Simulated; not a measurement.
# HfSeS monolayer, Janus under uniaxial strain along the armchair direction, normal to a, with the width clamped, part 2 of 2

Wanted: the shifts of the zone-centre modes of HfSeS monolayer, Janus with strain.

DFT LDA, scalar-relativistic, plane waves, PAW; PAW set soft_1.

So far. Step 4 (Tight relaxation): The largest force component left is 0.22 meV/Å, within the tolerances set.

## (5) Modes at rest

Phonons follow from the second derivative of the energy, found here by linear response.

The modes at rest are the reference of the series.

input.yaml

```yaml
crystal:
  lattice:
    - [3.6190735974, 0.0, 0.0]
    - [-1.8095367987, 3.1342096735, 0.0]
    - [0.0, 0.0, 30.0]
  atoms:
    - { symbol: Hf, position: [0.0, 0.0, 0.3347765706] }
    - { symbol: S, position: [0.3333333333, 0.6666666667, 0.380857134] }
    - { symbol: Se, position: [0.6666666667, 0.3333333333, 0.2810329621] }
  periodic: [true, true, false]
kpoints:
  mp_grid: { grid: [12, 12, 1] }
hamiltonian:
  xc: lda
  pseudopotentials: { kind: paw, paw: { folder: soft_1 }, xc_functional: pbe }
scf:
  occupations: { method: fixed }
output:
  eigenvalues: true
phonons:
  method: dfpt
```

Command:

```console
$ dft run input.yaml --threads 8 --pin off --max-ram 16384MiB --backend cpu --events-out ev --progress --plain --runs-dir out
```

Numbers of over 12 decimals in the logs are rounded to 6 here.

Log:

```text
[...]
Crystal: 3 atoms, lattice volume = 340.288 Å³
Basis set: ecut = 420 eV, 6581 PW (Γ), exchange–correlation on 50×50×432 points (8 copies of the dense FFT grid, shifted against one another)
Bands: 29, of which v1, the nominal top of the filled ones, is band 24 counted from 1 (23 counted from 0)
Symmetry: 6 space group operations
k-points: 43 of 144 (irreducible under 2 space group operations, time reversal used)
[...]
SCF iter   1: F=—  HF=-21735.221775 eV  |F-HF|=—  |Δ(HF+E_count)|=         —  Δρ=2.04e-2  dr2=2.13e0  ethr=3.10e-3  ⟨swp⟩=6.9  Hψ=5916  notcnv=0  defer=121
[...]
SCF iter  14: F=-21734.503909 eV  HF=-21734.503909 eV  |F-HF|=1.31e-10  |Δ(HF+E_count)|=  1.46e-11  Δρ=4.39e-8  dr2=1.49e-11  ethr=1.00e-12  ⟨swp⟩=26.2  Hψ=12669  notcnv=0
SCF 1 converged in 14 iterations: F = -21734.503909 eV  dr2 = 1.49e-11
[...]
DFPT response loops at Γ: preconditioner auto → none (the input reference at scf.mixing.eps_inf says where Resta's filter doesn't serve); β = 0.50; Broyden in place of MSR1
SCF converged after 14 iterations
Free energy (F): -21734.503909 eV
[...]
Internal energy: -21734.503909 eV  (E = F + TS)
E sigma→0 (E₀):  -21734.503909 eV
Fermi energy:    -5.795895 eV
[...]
--- Band table (eV; the first three rows and the last of 43) ---
  k-point 0: bands = [... 20 lower, -8.8479, -7.2301, -5.7959, -5.7959, -4.3724, -4.3724, -3.7506, -1.2700, ... 1 higher]
  k-point 1: bands = [... 20 lower, -8.8091, -7.0457, -6.4375, -6.0657, -4.3323, -4.0586, -3.5387, -1.1437, ... 1 higher]
  k-point 2: bands = [... 20 lower, -8.7190, -7.6329, -6.7404, -6.5071, -4.5312, -3.5039, -3.1597, -1.5377, ... 1 higher]
  k-point 42: bands = [... 20 lower, -9.0687, -8.4801, -8.2818, -7.4812, -3.8381, -3.3089, -2.2548, -1.1472, ... 1 higher]
--- Phonons (Γ-DFPT): 6 representative perturbations + reference, on 43 of 144 k-points (Σ response iterations 27) ---
  k mesh reduced under 2 symmetry operations, with k and −k counted as one. Each operation leaves every solved perturbation unchanged. A smaller set is not used because it would not reduce the number of displacements times k-points to solve
  ASR residual: 1.783e-4 → 0.000e0 eV/Å²; symmetrization residual: 2.523e-5 eV/Å²
  ASR residual per site (eV/Å²): 2.57e-5 1.78e-4 7.60e-5
  Γ frequencies (cm⁻¹): 0.00 0.00 0.00 109.08 109.08 222.66 230.74 230.74 312.24
  non-analytic LO–TO correction: not included (Born effective charges unavailable; polar crystals: no LO–TO splitting at Γ)
```

Wall time 59 s (8 threads of Arm Neoverse V1, shared host); peak memory 1.8 GiB.

The column dr2 measures how far the density is from self-consistency, as an energy; F and HF (Harris–Foulkes) agree once it is small.

This step gave:

| Quantity | Value |
| --- | --- |
| sum-rule residual before enforcement | 1.78e-4 eV/Å² |
| point group | 3m |
| highest optical mode at the zone centre (no LO-TO term) | 312.2 cm⁻¹ |
| lowest optical zone-centre mode | 109.1 cm⁻¹ |

Without the LO-TO term. Patterns of degenerate modes are one choice out of their space. Modes at Γ, with each element's share of the kinetic energy:

| mode | frequency (cm⁻¹) | symmetry | Hf % | S % | Se % |
| --- | --- | --- | --- | --- | --- |
| 1 | 0.0 | acoustic | 62 | 11 | 27 |
| 2 | 0.0 | acoustic | 62 | 11 | 27 |
| 3 | 0.0 | acoustic | 62 | 11 | 27 |
| 4 | 109.1 | E | 35 | 3 | 62 |
| 5 | 109.1 | E | 35 | 3 | 62 |
| 6 | 222.7 | A1 | 24 | 3 | 73 |
| 7 | 230.7 | E | 3 | 86 | 11 |
| 8 | 230.7 | E | 3 | 86 | 11 |
| 9 | 312.2 | A1 | 14 | 86 | 0 |

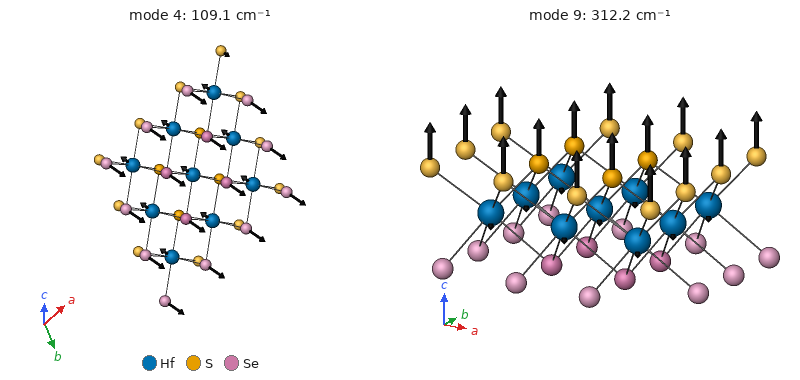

Displacement patterns of modes 4 and 9 at Γ; arrows are exaggerated. 2×2×1 cells are drawn. Some periodic images of atoms are drawn too.

Before it was imposed, the acoustic sum rule was missed by 1.8e-4 eV/Å². Small misses are needed for a sound result but don't prove that mesh and cutoff are converged. The lowest optical mode is real, 109 cm⁻¹.

## (6) A member of the series: uniaxial strain of +5 % along the armchair direction, normal to a, with the width clamped

The cell takes a uniaxial strain of +5 % along the armchair direction, normal to a, with the width clamped. The cell is held, and the atoms relax in it.

input.yaml, the sections that differ from step 5:

```yaml
crystal:
  lattice:
    - [3.6190735974, 0.0, 0.0]
    - [-1.8095367987, 3.290920157, 0.0]
    - [0.0, 0.0, 30.0]
  atoms:
    - { symbol: Hf, position: [0.0005836422, 0.0011672843, 0.3348490737] }
    - { symbol: S, position: [0.3302855781, 0.6605711561, 0.3797078468] }
    - { symbol: Se, position: [0.6691307798, 0.3382615595, 0.2821097462] }
  periodic: [true, true, false]
scf:
  occupations: { method: gaussian, width: 0.02 }
output:
  forces: true
  stress: true
  eigenvalues: true
relax:
  adjacent_minimum: "off"
  f_tol: 0.001
  max_steps: 60
# kpoints, hamiltonian: as in step 5
# phonons: removed
```

Log:

```text
[...]
--- Relaxed structure (6 steps of the walk, 5 accepted, 0 SCFs on fresh bases) ---
  F+E_penalty+E_count = -21734.43809100 eV   max|allowed force component| = 5.511e-5 eV/Å
  cell:  # Å, volume = 357.3025 Å³
    - [3.6190735974, 0.0, 0.0]
    - [-1.8095367987, 3.290920157, 0.0]
    - [0.0, 0.0, 30.0]
  atoms:
    - { symbol: Hf, position: [0.000720105, 0.00144021, 0.334872] }
    - { symbol: S, position: [0.329692, 0.659383, 0.379413] }
    - { symbol: Se, position: [0.669588, 0.339176, 0.282382] }
[key lines of the parts left out:]
SCF converged after 6 iterations
Free energy (F): -21734.438091 eV
Fermi energy:    -5.531689 eV
P = ½ c Tr σ = -2.0835 N/m
```

Wall time 36 s (8 threads); peak memory 1.1 GiB.

The steps of the relaxation:

| step | energy less that of the first step (eV) | largest force component (eV/Å) |
| --- | --- | --- |
| 1 | 0.0000 | 0.0957 |
| 2 | 0.0014 | 0.1887 |
| 3 | -0.0008 | 0.0126 |
| 4 | -0.0009 | 0.0044 |
| 5 | -0.0009 | 0.0021 |
| 6 | -0.0009 | 0.0001 |

Relaxation step 2 was tried and not accepted.

Forces are held to the 2 operations that the run works with; a distortion that breaks them can't arise in this run.

Final coordinates:

```xyz
3
Lattice="3.6191 0.0000 0.0000 -1.8095 3.2909 0.0000 0.0000 0.0000 30.0000" Properties=species:S:1:pos:R:3
Hf    0.0000    0.0047   10.0461
S     0.0000    2.1700   11.3824
Se    1.8095    1.1162    8.4715
```

Numbers from this step:

```yaml
gap_on_the_k_mesh: 0.6690 eV
area_per_atom: 3.97 Å²
```

The largest force component left is 0.055 meV/Å.

## (7) Modes of this member: uniaxial strain of +5 % along the armchair direction, normal to a, with the width clamped

The zone-centre modes follow for uniaxial strain of +5 % along the armchair direction, normal to a, with the width clamped.

input.yaml, the sections that differ from step 6:

```yaml
crystal:
  lattice:
    - [3.6190735974, 0.0, 0.0]
    - [-1.8095367987, 3.290920157, 0.0]
    - [0.0, 0.0, 30.0]
  atoms:
    - { symbol: Hf, position: [0.0007201054, 0.0014402107, 0.3348715241] }
    - { symbol: S, position: [0.3296916834, 0.6593833667, 0.3794132864] }
    - { symbol: Se, position: [0.6695882113, 0.3391764225, 0.2823818562] }
  periodic: [true, true, false]
scf:
  occupations: { method: fixed }
output:
  eigenvalues: true
phonons:
  method: dfpt
# kpoints, hamiltonian: as in step 6
# relax: removed
```

Log:

```text
zone centre: on kpoints.mp_grid the ground state, and the responses unless they are solved on pairs of k-points, stand on 43 of the mesh's 144 k-points, reduced under 2 symmetry operations, with k and −k counted as one. Each operation leaves every solved displacement unchanged or reverses it
[...]
Crystal: 3 atoms, lattice volume = 357.302 Å³
Basis set: ecut = 420 eV, 6969 PW (Γ), exchange–correlation on 54×54×432 points (8 copies of the dense FFT grid, shifted against one another)
Bands: 29, of which v1, the nominal top of the filled ones, is band 24 counted from 1 (23 counted from 0)
Symmetry: 2 space group operations
k-points: 43 of 144 (time reversal used)
[...]
SCF iter   1: F=—  HF=-21735.213937 eV  |F-HF|=—  |Δ(HF+E_count)|=         —  Δρ=2.06e-2  dr2=2.38e0  ethr=3.10e-3  ⟨swp⟩=6.8  Hψ=5797  notcnv=0  defer=120
[...]
SCF iter  14: F=-21734.438073 eV  HF=-21734.438073 eV  |F-HF|=1.46e-11  |Δ(HF+E_count)|=  1.89e-10  Δρ=3.12e-8  dr2=8.67e-12  ethr=1.00e-12  ⟨swp⟩=9.0  Hψ=7212  notcnv=0
SCF 1 converged in 14 iterations: F = -21734.438073 eV  dr2 = 8.67e-12
[...]
SCF converged after 14 iterations
Free energy (F): -21734.438073 eV
[...]
Internal energy: -21734.438073 eV  (E = F + TS)
E sigma→0 (E₀):  -21734.438073 eV
Fermi energy:    -5.866230 eV
[...]
--- Band table (eV; the first three rows and the last of 43) ---
  k-point 0: bands = [... 20 lower, -8.8938, -7.1257, -6.1708, -5.8662, -4.7342, -4.3338, -3.7543, -1.4100, ... 1 higher]
  k-point 1: bands = [... 20 lower, -8.8540, -7.0121, -6.7431, -6.0829, -4.6168, -4.0726, -3.5395, -1.3435, ... 1 higher]
  k-point 2: bands = [... 20 lower, -8.7535, -7.8257, -6.7411, -6.4645, -4.7136, -3.5815, -3.1334, -1.7631, ... 1 higher]
  k-point 42: bands = [... 20 lower, -9.1194, -8.3578, -8.3013, -7.4552, -4.0380, -3.4505, -2.3385, -1.3938, ... 1 higher]
[...]
ASR residual: 3.558e-5 → 0.000e0 eV/Å²; symmetrization residual: 3.685e-6 eV/Å²
  ASR residual per site (eV/Å²): 6.43e-6 3.56e-5 2.68e-5
  Γ frequencies (cm⁻¹): 0.00 0.00 0.00 101.83 108.58 213.52 223.30 228.48 296.76
[...]
```

It took 85 s on 8 threads; peak memory 1.9 GiB; 11 min of CPU time.

This step gave:

* sum-rule residual before enforcement: 3.56e-5 eV/Å²
* point group: m
* highest optical mode at the zone centre (no LO-TO term): 296.8 cm⁻¹
* lowest optical zone-centre mode: 101.8 cm⁻¹

Without the LO-TO term. Patterns of degenerate modes are one choice out of their space. Modes at Γ, with each element's share of the kinetic energy:

| mode | frequency (cm⁻¹) | symmetry | Hf % | S % | Se % |
| --- | --- | --- | --- | --- | --- |
| 1 | 0.0 | acoustic | 62 | 11 | 27 |
| 2 | 0.0 | acoustic | 62 | 11 | 27 |
| 3 | 0.0 | acoustic | 62 | 11 | 27 |
| 4 | 101.8 | A' | 36 | 4 | 60 |
| 5 | 108.6 | A'' | 36 | 4 | 60 |
| 6 | 213.5 | A' | 24 | 3 | 72 |
| 7 | 223.3 | A' | 3 | 85 | 13 |
| 8 | 228.5 | A'' | 2 | 85 | 13 |
| 9 | 296.8 | A' | 14 | 86 | 0 |

The lowest optical mode is real, 102 cm⁻¹, and the highest lies at 296.8 cm⁻¹.

For the highest optical mode at the zone centre (no LO-TO term), step 5 gave 312 cm⁻¹; this run, with strain 5 %, gives 297 cm⁻¹ (-5 %).

## (8) Relaxation of a member: uniaxial strain of -3 % along the armchair direction, normal to a, with the width clamped

The cell takes a uniaxial strain of -3 % along the armchair direction, normal to a, with the width clamped. The cell is held, and the atoms relax in it.

input.yaml, the sections that differ from step 7:

```yaml
crystal:
  lattice:
    - [3.6190735974, 0.0, 0.0]
    - [-1.8095367987, 3.0401833834, 0.0]
    - [0.0, 0.0, 30.0]
  atoms:
    - { symbol: Hf, position: [-0.0003957943, -0.0007915886, 0.3347525585] }
    - { symbol: S, position: [0.3352852487, 0.6705704975, 0.3814159306] }
    - { symbol: Se, position: [0.6651105456, 0.3302210912, 0.2804981776] }
  periodic: [true, true, false]
scf:
  occupations: { method: gaussian, width: 0.02 }
output:
  forces: true
  stress: true
  eigenvalues: true
relax:
  adjacent_minimum: "off"
  f_tol: 0.001
  max_steps: 60
# kpoints, hamiltonian: as in step 7
# phonons: removed
```

Log:

```text
[...]
Crystal: 3 atoms, lattice volume = 330.079 Å³
Basis set: ecut = 420 eV, 6389 PW (Γ)
Bands: 29, of which v1, the nominal top of the filled ones, is band 24 counted from 1 (23 counted from 0)
Symmetry: 2 space group operations
[...]
k-points: 43 of 144 (time reversal used)
[...]
--- Relaxed structure (6 steps of the walk, 5 accepted, 0 SCFs on fresh bases) ---
  F+E_penalty+E_count = -21734.47742363 eV   max|allowed force component| = 2.779e-4 eV/Å
  cell:  # Å, volume = 330.0794 Å³
    - [3.6190735974, 0.0, 0.0]
    - [-1.8095367987, 3.0401833834, 0.0]
    - [0.0, 0.0, 30.0]
  atoms:
    - { symbol: Hf, position: [-0.000660743, -0.00132149, 0.334744] }
    - { symbol: S, position: [0.336379, 0.672757, 0.381692] }
    - { symbol: Se, position: [0.664282, 0.328564, 0.280231] }
[key lines of the parts left out:]
SCF converged after 6 iterations
Free energy (F): -21734.477424 eV
Fermi energy:    -5.444952 eV
P = ½ c Tr σ = 1.5467 N/m
```

The job ended after 37 s (8 threads; peak memory 1 GiB).

Step by step:

| step | energy less that of the first step (eV) | largest force component (eV/Å) |
| --- | --- | --- |
| 1 | 0.0000 | 0.1074 |
| 2 | 0.0005 | 0.1743 |
| 3 | -0.0011 | 0.0127 |
| 4 | -0.0012 | 0.0062 |
| 5 | -0.0012 | 0.0020 |
| 6 | -0.0012 | 0.0003 |

Relaxation step 2 was tried and not accepted.

The run keeps the 2 symmetry operations that it works with, so distortions that break them were not tested.

The atoms that moved most (Å):

| atom | dx | dy | dz | length |
| --- | --- | --- | --- | --- |
| S2 | 0.000 | 0.007 | 0.008 | 0.011 |
| Se3 | 0.000 | -0.005 | -0.008 | 0.009 |

Final coordinates:

```cif
data_structure
_symmetry_space_group_name_H-M 'P 1'
_symmetry_Int_Tables_number 1
_cell_length_a 3.6191
_cell_length_b 3.5380
_cell_length_c 30.0000
_cell_angle_alpha 90.000
_cell_angle_beta 90.000
_cell_angle_gamma 120.761
_cell_volume 330.08
loop_
_atom_site_label
_atom_site_type_symbol
_atom_site_fract_x
_atom_site_fract_y
_atom_site_fract_z
_atom_site_occupancy
Hf1 Hf 0.99934 0.99868 0.33474 1
S2 S 0.33638 0.67276 0.38169 1
Se3 Se 0.66428 0.32856 0.28023 1
```

This step gave:

```
gap on the k-mesh : 0.1892 eV
area per atom     : 3.668 Å²
```

The largest force component left is 0.40 meV/Å.

## (9) Zone-centre modes of the member: uniaxial strain of -3 % along the armchair direction, normal to a, with the width clamped

The zone-centre modes follow for uniaxial strain of -3 % along the armchair direction, normal to a, with the width clamped.

input.yaml, the sections that differ from step 8:

```yaml
crystal:
  lattice:
    - [3.6190735974, 0.0, 0.0]
    - [-1.8095367987, 3.0401833834, 0.0]
    - [0.0, 0.0, 30.0]
  atoms:
    - { symbol: Hf, position: [-0.0006607428, -0.0013214856, 0.3347444788] }
    - { symbol: S, position: [0.3363787365, 0.672757473, 0.3816915666] }
    - { symbol: Se, position: [0.6642820064, 0.3285640128, 0.2802306212] }
  periodic: [true, true, false]
output:
  eigenvalues: true
phonons:
  method: dfpt
# kpoints, hamiltonian, scf: as in step 8
# relax: removed
```

Log:

```text
[...]
Crystal: 3 atoms, lattice volume = 330.079 Å³
Basis set: ecut = 420 eV, 6389 PW (Γ), exchange–correlation on 60×60×432 points (8 copies of the dense FFT grid, shifted against one another)
Bands: 29, of which v1, the nominal top of the filled ones, is band 24 counted from 1 (23 counted from 0)
Symmetry: 2 space group operations
k-points: 43 of 144 (time reversal used)
[...]
k-point 2: bands = [... 20 lower, -8.6872, -7.4880, -6.7204, -6.5225, -4.4007, -3.4627, -3.2142, -1.4104, ... 1 higher]
  k-point 42: bands = [... 20 lower, -9.0314, -8.5565, -8.2562, -7.4843, -3.7071, -3.2372, -2.2022, -1.0091, ... 1 higher]
[...]
ASR residual: 3.573e-5 → 0.000e0 eV/Å²; symmetrization residual: 3.089e-6 eV/Å²
  ASR residual per site (eV/Å²): 1.41e-5 2.32e-5 3.57e-5
  Γ frequencies (cm⁻¹): 0.00 0.00 0.00 105.85 105.96 228.14 231.53 232.11 321.96
[...]
[key lines of the parts left out:]
SCF converged after 15 iterations
Free energy (F): -21734.477366 eV
Fermi energy:    -5.444999 eV
```

Run time: 72 s. Hardware: 8 threads; peak memory 1.8 GiB; 8.9 min of CPU time.

Numbers from this step:

* sum-rule residual before enforcement: 3.57e-5 eV/Å²
* highest optical mode at the zone centre (no LO-TO term): 322.0 cm⁻¹
* lowest optical zone-centre mode: 105.8 cm⁻¹

Without the LO-TO term. Patterns of degenerate modes are one choice out of their space. The modes at Γ (shares of kinetic energy by element, %):

| mode | frequency (cm⁻¹) | symmetry | Hf % | S % | Se % |
| --- | --- | --- | --- | --- | --- |
| 1 | 0.0 | acoustic | 62 | 11 | 27 |
| 2 | 0.0 | acoustic | 62 | 11 | 27 |
| 3 | 0.0 | acoustic | 62 | 11 | 27 |
| 4 | 105.8 | A' | 35 | 3 | 62 |
| 5 | 106.0 | A'' | 35 | 3 | 62 |
| 6 | 228.1 | A' | 23 | 4 | 72 |
| 7 | 231.5 | A' | 3 | 85 | 12 |
| 8 | 232.1 | A'' | 3 | 86 | 10 |
| 9 | 322.0 | A' | 15 | 85 | 0 |

The lowest optical mode is real, 106 cm⁻¹, and the highest lies at 322.0 cm⁻¹.

## (10) All members side by side

The members are set side by side, also those not shown above.

Energies are extrapolated to zero smearing, and E0 is that at rest; the cell is clamped and the atoms are relaxed. State of the crystal along the series:

| strain (%) | E - E0 (meV/atom) | gap on mesh (eV) |
| --- | --- | --- |
| -3 | 8.844 | 0.1892 |
| -2 | 3.878 | 0.3043 |
| -1 | 0.9573 | 0.4161 |
| 0 | 0 | 0.5244 |
| 1 | 0.9333 | 0.5551 |
| 2 | 3.675 | 0.5849 |
| 3 | 8.143 | 0.6137 |
| 4 | 14.27 | 0.6418 |
| 5 | 21.95 | 0.669 |

Optical modes are counted from below at rest and tracked from member to member by their patterns, and modes that stay within 0.3 cm⁻¹ of each other stand once; labels, where given, are those at rest, then, where named, those of the strained cell; the cell is clamped and the atoms are relaxed. Optical modes along the series:

| strain (%) | optical mode 1 E to A' single part (cm⁻¹) | optical mode 2 E to A'' single part (cm⁻¹) | optical mode 3 A1 to A' (cm⁻¹) | optical mode 4 E to A' single part (cm⁻¹) | optical mode 5 E to A'' single part (cm⁻¹) | optical mode 6 A1 to A' (cm⁻¹) |
| --- | --- | --- | --- | --- | --- | --- |
| -3 | 105.8 | 106 | 228.1 | 231.5 | 232.1 | 322 |
| -2 | 107.7 | 107.4 | 226.3 | 231.6 | 231.6 | 318.7 |
| -1 | 108.8 | 108.4 | 224.5 | 231.4 | 231.2 | 315.5 |
| 0 | 109.1 | 109.1 | 222.7 | 230.7 | 230.7 | 312.2 |
| 1 | 108.8 | 109.4 | 220.8 | 229.8 | 230.3 | 309 |
| 2 | 107.8 | 109.5 | 219 | 228.6 | 229.9 | 305.9 |
| 3 | 106.3 | 109.4 | 217.1 | 227 | 229.4 | 302.8 |
| 4 | 104.3 | 109.1 | 215.3 | 225.3 | 228.9 | 299.7 |
| 5 | 101.8 | 108.6 | 213.5 | 223.3 | 228.5 | 296.8 |

Value and slope at zero strain of a cubic (a lower polynomial where under five rows exist) through the rows within 2 % of rest. Slopes at rest:

| mode | frequency (cm⁻¹) | shift per percent of strain (cm⁻¹) |
| --- | --- | --- |
| optical mode 1 E to A' single part | 109.1 | -0.01 |
| optical mode 2 E to A'' single part | 109.1 | 0.48 |
| optical mode 3 A1 to A' | 222.7 | -1.85 |
| optical mode 4 E to A' single part | 230.7 | -0.82 |
| optical mode 5 E to A'' single part | 230.7 | -0.41 |
| optical mode 6 A1 to A' | 312.2 | -3.23 |

## (11) Results

| Item | Value |
| --- | --- |
| members | 9 |
| highest optical mode at the zone centre (no LO-TO term), at rest | 312.2 cm⁻¹ |
| optical mode 3 A1 to A', shift per percent | -1.85 cm⁻¹ |
| optical mode 4 E to A' single part, shift per percent | -0.82 cm⁻¹ |
| optical mode 5 E to A'' single part, shift per percent | -0.41 cm⁻¹ |
| optical mode 6 A1 to A', shift per percent | -3.23 cm⁻¹ |

**Reading.** The strain lowers the symmetry: the level at 230.7 cm⁻¹ splits, into 223.3 and 228.5 cm⁻¹ at +5 %. Within 2 % of rest optical mode 1 E to A' single part, optical mode 2 E to A'' single part and optical mode 4 E to A' single part bend away from a straight line, so a single slope holds only near rest. The fastest shift in the table of slopes is -3.2 cm⁻¹ for each percent (optical mode 6 A1 to A'). The width is clamped, so the contraction across the strain that a free sheet shows is left out. These are harmonic frequencies at zero temperature: anharmonic shifts, linewidths and thermal expansion are left out. Spin-orbit coupling is left out, which can matter for the heavy elements here. The starting cell was built on a prototype and not taken from a measurement. The PAW files were made for PBE; the program adapts parts of them to the functional of the run, but their partial waves stay those of PBE, an approximation that was not tested in this session. Only the zone centre was solved, so an instability at another wavevector cannot show here. In a sheet the LO-TO splitting vanishes at the zone centre, so no such term is missing here.

[Logs are printed without paths, hosts, clocks, repeated set-up lines and the standing remarks that a program may print on its own settings, such as how far it seeks lower states.]

[Hosts, paths, dates, database ids (printed as entryN), source tags and the programs' standing remarks are cut or masked in the printed files.]
